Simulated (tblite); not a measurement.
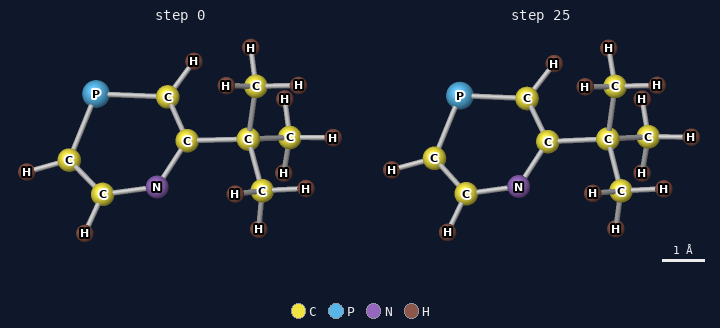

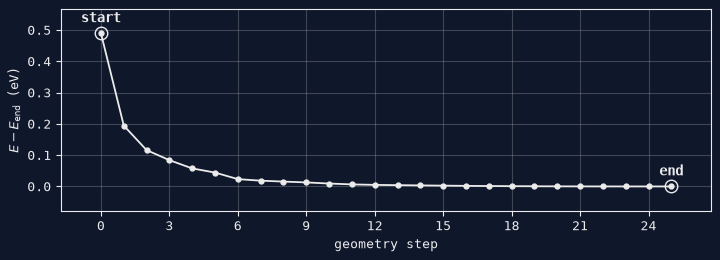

First and last geometry of a relaxation of C₈H₁₂NP, with the history of the run. Style: ball-and-stick. Shown at a tilt.

Computed with GFN2-xTB geometry optimisation, gas phase (tblite). 

**What do the curves and the structures tell?**

It converged. The energy falls by 0.490 eV in 25 geometry steps. The largest move after the best rigid fit is that of a C atom, 0.13 Å. Largest moves by element: C 0.13 Å, H 0.13 Å, P 0.12 Å, N 0.04 Å. Near-neighbour distances that change, for instance: C–P 1.847 → 1.731 Å, C–N 1.371 → 1.319 Å, C–C 1.550 → 1.522 Å, C–H 1.108 → 1.088 Å. Among the angles between lasting bonds that change: C–C–H 121.4° → 118.8°, C–C–N 129.4° → 127.2°, H–C–H 107.0° → 109.0°. The run took 0.24 s on 1 thread of Arm Neoverse V1, on a shared host.

```tsv
step	E − E(0), eV
0	0.0000
1	-0.2952
2	-0.3735
3	-0.4057
4	-0.4321
5	-0.4454
6	-0.4663
7	-0.4713
8	-0.4742
9	-0.4768
10	-0.4805
11	-0.4832
12	-0.4847
13	-0.4856
14	-0.4864
15	-0.4872
16	-0.4878
17	-0.4884
18	-0.4888
19	-0.4892
20	-0.4894
21	-0.4896
22	-0.4897
23	-0.4897
24	-0.4897
25	-0.4898
```
